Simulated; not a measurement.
**GaNiP (slab): density, localisation and related maps**

Input file:

```
crystal:
  lattice:
    - [3.8812079124, 0.0, 0.0]
    - [-1.9406039562, 3.3612246495, 0.0]
    - [0.0, 0.0, 17.3968048773]
  atoms:
    - { symbol: Ga, position: [0.3333333333, 0.6666666667, 0.2527363449] }
    - { symbol: P, position: [0.6666666667, 0.3333333333, 0.2299272785] }
    - { symbol: Ni, position: [0.3333333333, 0.6666666667, 0.4544975318], spin: 2.0 }
basis:
  ecutwfc: 420
kpoints:
  mp_grid: { grid: [9, 9, 1] }
hamiltonian:
  xc: pbe
  pseudopotentials: { kind: paw, paw: { folder: soft_1 } }
  dispersion: d3bj
scf:
  occupations: { method: gaussian, width: 0.05 }
output:
  forces: true
  eigenvalues: true
  populations: true
  write_density: true
  write_potential: true
  elf: true
  volumetric_format: npy
magnetization:
  spin_polarized: true
efield:
  axis: 3
  dipole_correction: true
  ramp_width: 0.04
```

Run with:

```sh
dft run input.yaml --threads 1 --pin off --max-ram 3072MiB --backend cpu --events-out ev --progress --plain --runs-dir out
```

A point of a scan over the structure, not its minimum; not relaxed (largest force 0.4 eV/Å); the SCF solution may not be the lowest one; PAW files of the earlier set (soft_1); spin-polarised.

These are results of DFT PBE+D3(BJ), scalar-relativistic, plane waves, PAW, not measurements.

Core electrons are frozen (PAW), and the valence fields are smoothed inside the atomic spheres.

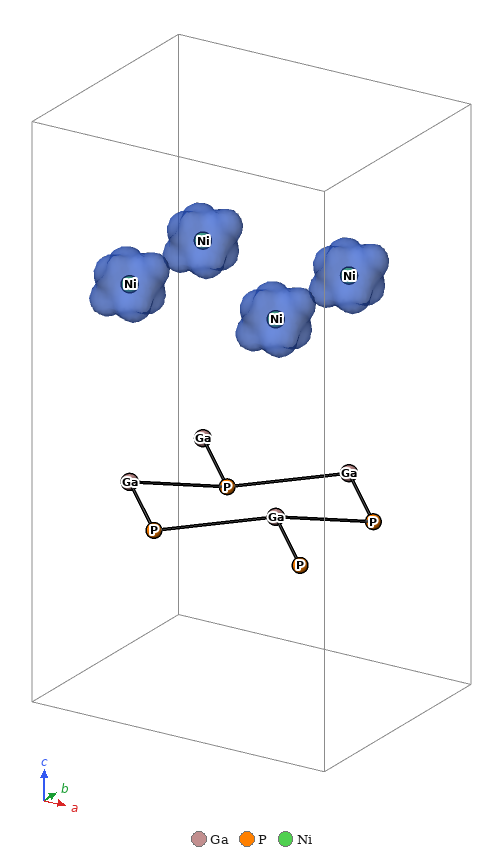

Figure 1. Isosurfaces of the magnetisation density (up minus down) at +0.2 (blue) and −0.2 e/Å³ (red), seen slightly off an axis. Sticks mark near contacts.

> Which atoms carry the moments, and with what signs?

The spin density sits on Ni: +1.0 μB in one cell of 3 atoms: a single local moment. The cell of the calculation (3 atoms) carries 1.0 μB of net spin moment. Only one sign reaches the isovalue.

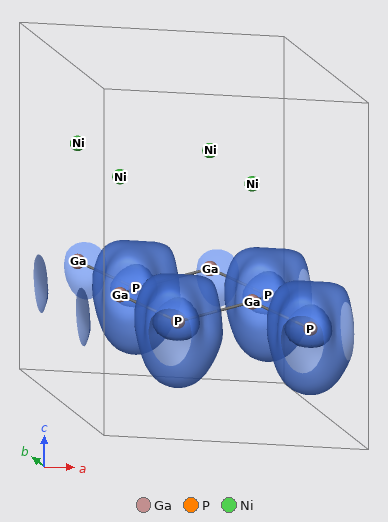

Figure 2. Isosurface of the ELF at 0.65 (blue), seen slightly off an axis. Only the valence region is drawn (cores and ρ < 0.01 e/Å³ removed). Sticks mark near contacts.

> Where are the electrons localised?

The surface consists of one region on P in which the atom's valence shell and bonds are merged, counted in one cell of 3 atoms. Counts are for one cell; the picture repeats the cell along the surface.


Ga–P (2.28 Å): the ELF peaks at about 0.90 in the valence shell of P, 0.9 Å from its nucleus, and is about 0.75 at the midpoint. Ga–Ni (3.51 Å): the ELF is about 0.15 at the midpoint: no localised pair shows between them.

Cost: the PBE+D3(BJ) single point behind this (3 atoms in its input) took 62 s on one thread of Intel Xeon Platinum 8488C (Sapphire Rapids), with a peak memory of 0.87 GiB. The host was shared with other jobs. The program was a development build.
